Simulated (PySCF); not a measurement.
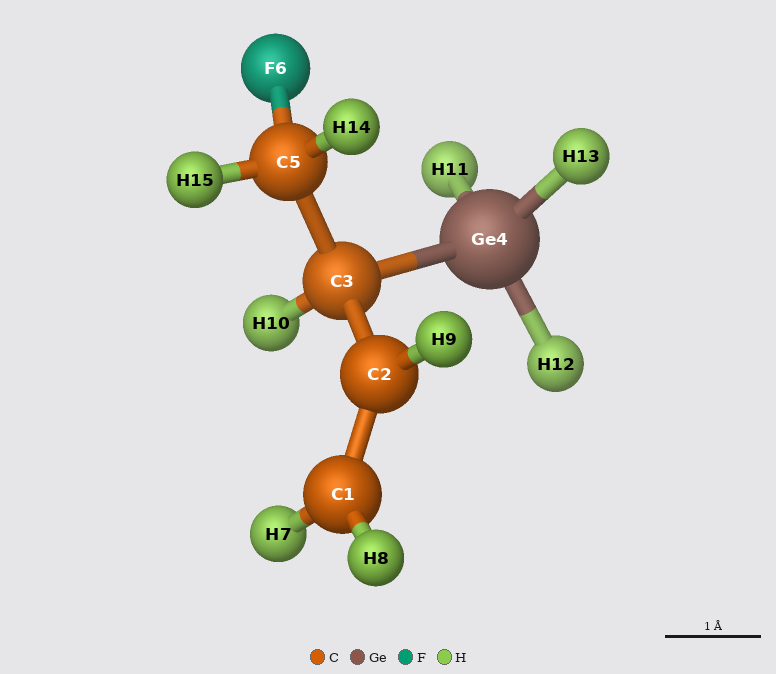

The atoms are numbered. The geometry was computed by an optimisation with PBE0-D3(BJ)/def2-SVP. No frequency run is at hand to confirm it as a minimum.

Which atoms are bonded, and how long are the bonds?

```
   bond  length (Å)
  C1–C2       1.335
  C1–H7       1.095
  C1–H8       1.093
  C2–C3       1.493
  C2–H9       1.099
 C3–Ge4       1.989
  C3–C5       1.517
 C3–H10       1.103
Ge4–H11       1.537
Ge4–H12       1.540
Ge4–H13       1.542
  C5–F6       1.376
 C5–H14       1.105
 C5–H15       1.104
```

The PBE0-D3(BJ)/def2-SVP geometry optimisation behind this (15 atoms in its input) needed 99 s (wall time) on one thread (processor not recorded).
